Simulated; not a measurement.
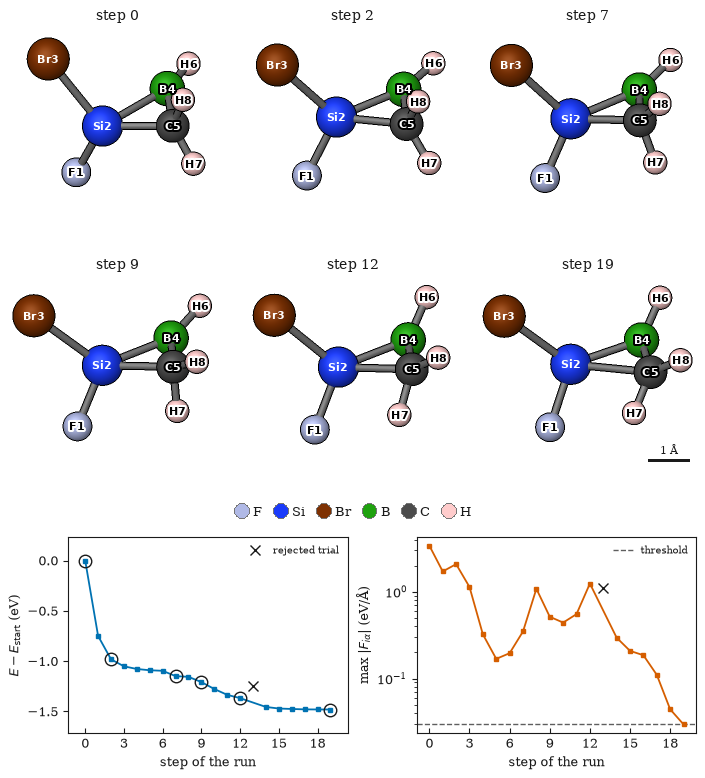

Frames of a relaxation of CH$_{3}$BBrFSi (coarse preliminary run), marked on the history of the run. Style: ball-and-stick. Shown at a tilt.

The start comes from a force field.

Method: RKS PBE-D4/def2-SVP.

Input file:
```yaml
crystal:
  periodic: [false, false, false]
  atoms:
    - {symbol: F, position_ang: [-0.867800, -1.972100, 1.005800]}
    - {symbol: Si, position_ang: [0.280800, -0.919300, 0.377100]}
    - {symbol: Br, position_ang: [2.211800, -0.767900, 1.469400]}
    - {symbol: B, position_ang: [-0.426300, 0.980600, 0.318500]}
    - {symbol: C, position_ang: [-0.083200, 0.172000, -0.992600]}
    - {symbol: H, position_ang: [-0.938500, 1.944100, 0.853700]}
    - {symbol: H, position_ang: [-0.923900, -0.120800, -1.595700]}
    - {symbol: H, position_ang: [0.839400, 0.626400, -1.491900]}
basis:
  gaussian: {orbitals: def2-SVP}
hamiltonian: {xc: pbe, dispersion: d4}
relax: {f_tol: 0.03, max_steps: 200}
```

Run as
```bash
dft run in.yaml --threads 4 --pin off --events-out ev --progress --plain --max-ram 10444MiB
```

Describe the path.

After 18 accepted moves (19 points after the start) the energy has fallen by 1.480 eV. Largest force component: 3.4 eV/Å at the start, 0.03 eV/Å at the end. The line search rejected the trial step at point 13 of the run, counted from 0. The largest move after the best rigid fit is that of H8, 0.79 Å. By element the largest moves are H 0.79 Å, F 0.64 Å, Si 0.57 Å, Br 0.46 Å, C 0.25 Å, B 0.16 Å. Some distances before and after: Si2–C5 1.789 → 2.134 Å, Si2–B4 2.028 → 1.898 Å, B4–C5 1.578 → 1.489 Å, F1–Si2 1.680 → 1.638 Å. Among the angles between lasting bonds that change: Si2–C5–H7 115.0° → 79.6°, Si2–C5–H8 114.4° → 148.7°, Br3–Si2–B4 104.7° → 127.3°. From step 0 to 2: Si2 moves most (0.39 Å), energy −0.981 eV. From step 2 to 7: H7 moves most (0.29 Å), energy −0.167 eV. From step 7 to 9: Br and H atoms move most (0.28 Å), energy −0.059 eV. From step 9 to 12: H7 moves most (0.47 Å), energy −0.160 eV. From step 12 to 19: H8 moves most (0.21 Å), energy −0.113 eV.

Cost: the run behind this (8 atoms in its input) took 28 s of wall time on 4 threads of Arm Neoverse V1. The host was shared, so the time is rough. The program was a development build.
